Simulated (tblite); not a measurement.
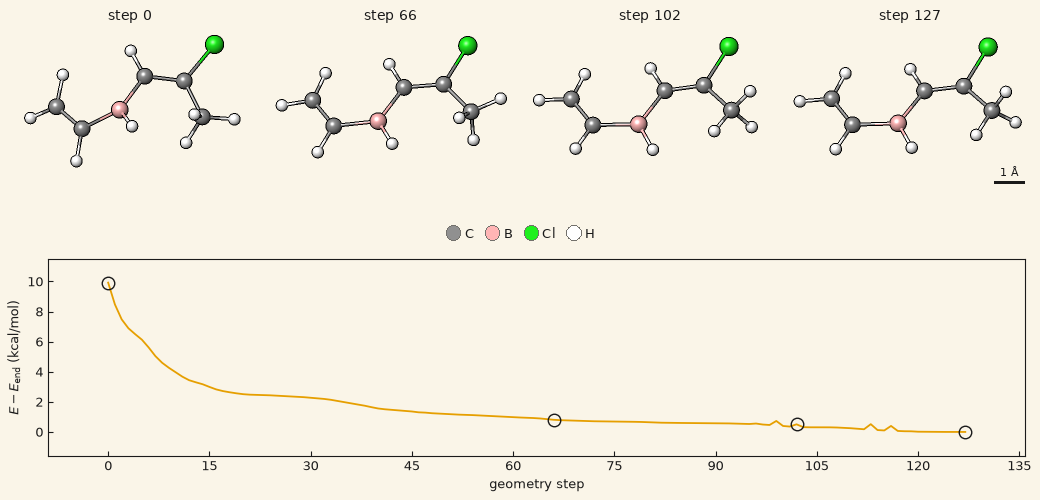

Frames of a relaxation of C$_{5}$H$_{8}$BCl, marked on the history of the run. The picture is a ball-and-stick view, seen at a tilt.

Computed with GFN2-xTB geometry optimisation, gas phase (tblite). 

### Describe the path.

The atom that moves furthest after the best rigid fit is an H atom (1.79 Å). Largest moves by element: H 1.79 Å, C 0.53 Å, B 0.53 Å, Cl 0.24 Å. Near-neighbour distances that change, for instance: C–H 1.114 → 1.089 Å, B–C 1.566 → 1.541 Å, C–Cl 1.767 → 1.745 Å, C–H 1.096 → 1.078 Å. Bond angles that change, for instance: B–C–C 116.9° → 126.8°, C–C–C 119.4° → 128.6°, C–C–Cl 121.0° → 112.0°. Among other motions, groups turn about C–C by about 65°, B–C by about 40°, B–C by about 30°. After 127 geometry steps the energy has fallen by 9.92 kcal/mol. The run took 0.56 s on 1 thread of AMD EPYC 9R45 96-Core Processor, with other jobs on the host. From step 0 to 66: an H atom moves most (0.93 Å), energy −9.12 kcal/mol. From step 66 to 102: H atoms move most (0.74 Å), energy −0.30 kcal/mol. From step 102 to 127: an H atom moves most (0.22 Å), energy −0.51 kcal/mol.

| step | E − E(0), kcal/mol |
| --- | --- |
| 0 | 0.00 |
| 1 | -1.45 |
| 2 | -2.44 |
| 3 | -3.03 |
| 4 | -3.43 |
| 5 | -3.79 |
| 6 | -4.31 |
| 7 | -4.88 |
| 8 | -5.33 |
| 9 | -5.66 |
| 10 | -5.96 |
| 16 | -7.10 |
| 22 | -7.46 |
| 28 | -7.58 |
| 35 | -7.96 |
| 41 | -8.42 |
| 47 | -8.64 |
| 53 | -8.79 |
| 59 | -8.92 |
| 65 | -9.07 |
| 72 | -9.21 |
| 78 | -9.25 |
| 84 | -9.32 |
| 90 | -9.35 |
| 96 | -9.37 |
| 102 | -9.42 |
| 109 | -9.65 |
| 115 | -9.82 |
| 121 | -9.91 |
| 127 | -9.92 |
